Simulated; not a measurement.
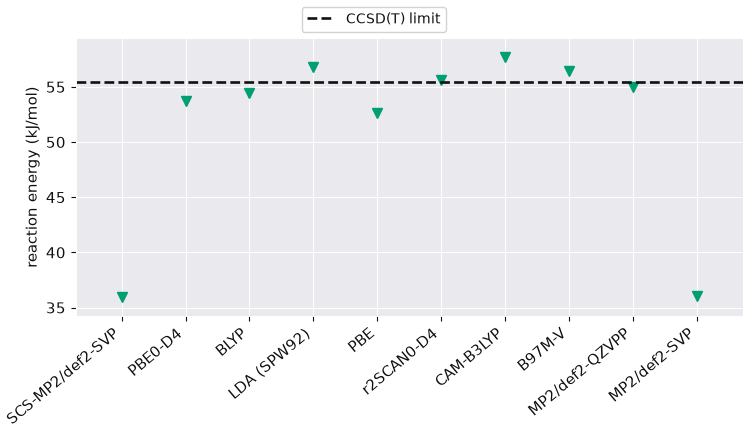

Electronic reaction energy of CH₇NOSi (CN[SiH2]O) + CH₅ClGeO (C[O][GeH2][Cl]) → CH₇NSi (CN[SiH3]) + CH₅ClGeO₂ (C[O][GeH]([OH])[Cl]) (SMILES in brackets) at several levels (functionals in def2-TZVPP unless a basis is named), isolated molecules at PBE0-D4 triple-zeta geometries, minima by their frequencies, no zero-point or thermal terms. The line is frozen-core CCSD(T) at the basis limit (MP2 extrapolated from triple and quadruple zeta, plus CCSD(T) less MP2 in a smaller set). No dispersion term is added to BLYP, PBE and CAM-B3LYP. The distance of SCS-MP2/def2-SVP, MP2/def2-QZVPP and MP2/def2-SVP to the limit includes basis error.

Question: Which level comes closest to the line (CCSD(T) limit), and which misses most?

Answer: Closest r2SCAN0-D4 (55.6 kJ/mol), against 55.5 kJ/mol; farthest SCS-MP2/def2-SVP (35.9 kJ/mol).

Question: Give the values.

Answer:
```tsv
level	kJ/mol	less CCSD(T) limit
SCS-MP2/def2-SVP	35.9	−19.5
PBE0-D4	53.7	−1.8
BLYP	54.5	−1.0
LDA (SPW92)	56.8	1.3
PBE	52.7	−2.8
r2SCAN0-D4	55.6	0.1
CAM-B3LYP	57.7	2.2
B97M-V	56.4	1.0
MP2/def2-QZVPP	55.0	−0.5
MP2/def2-SVP	36.1	−19.4
CCSD(T) limit	55.5	0.0
```

Caveats: no scalar relativity up to krypton; outer-core shells are correlated without core-valence functions, which makes the correlated values less sure; one conformer of each flexible molecule.
